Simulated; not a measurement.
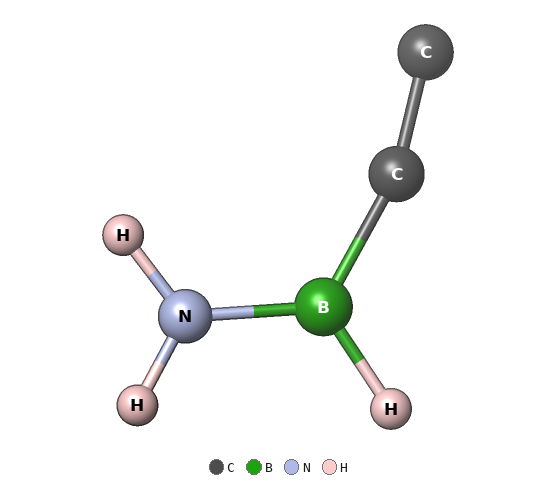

All atoms lie in one plane, which faces the viewer. State: neutral, doublet. Computed geometry: PBE-D4/def2-SVP optimisation. No frequency run is at hand to confirm it as a minimum.

> List the symmetry elements and name the point group.

It has 1 mirror plane, so the point group is Cs. The group has 2 operations. The geometry is achiral, and symmetry allows a dipole moment.

Time and hardware: the run behind this (7 atoms in its input) needed 22 s (wall time) on 2 threads of Arm Neoverse V1. The host was shared, and the program was a development build.
